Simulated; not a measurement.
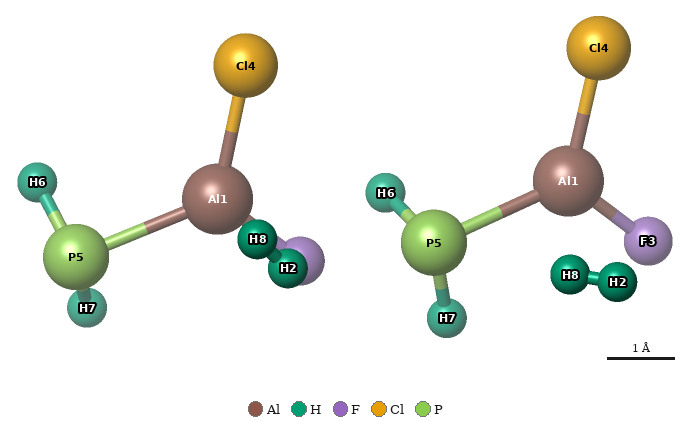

Two geometries of AlPH4ClF, drawn at one scale. One is the start of a relaxation, the other its converged end. A ball-and-stick model, seen from a free direction.

Computed with RKS CAM-B3LYP/def2-SVP. (no spin polarisation; force threshold 0.03 eV/Å; at most 50 steps)

**Which one is relaxed?**

The left one is the relaxed one. The run was meant to prepare an end point of a later path (reaction) calculation, from a guessed geometry; whether the relaxed structure still is that end point isn't judged here. Over 18 accepted moves (19 points after the start) the energy falls by 0.167 eV. The largest force component goes from 1.7 to 0.013 eV/Å. The line search rejected the trial step at point 18 of the run, counted from 0. The largest move after the best rigid fit is that of H8, 0.77 Å. Largest moves by element: H 0.77 Å, F 0.41 Å, P 0.36 Å, Cl 0.35 Å, Al 0.33 Å. Among the contacts that change: Al1–H2 2.758 → 2.318 Å, H2–H8 0.721 → 0.765 Å, Al1–P5 2.285 → 2.302 Å, Al1–Cl4 2.086 → 2.092 Å. Among other motions, groups turn about Al1–P5 by about 20°. Cost: 2.2 min on 2 threads of AMD EPYC 7571 (shared host), peak memory 0.23 GiB.

Limits of the set-up: the start holds two separate molecules, 2.5 Å apart at their closest, whose relative position is a soft coordinate and is computed without a dispersion correction.
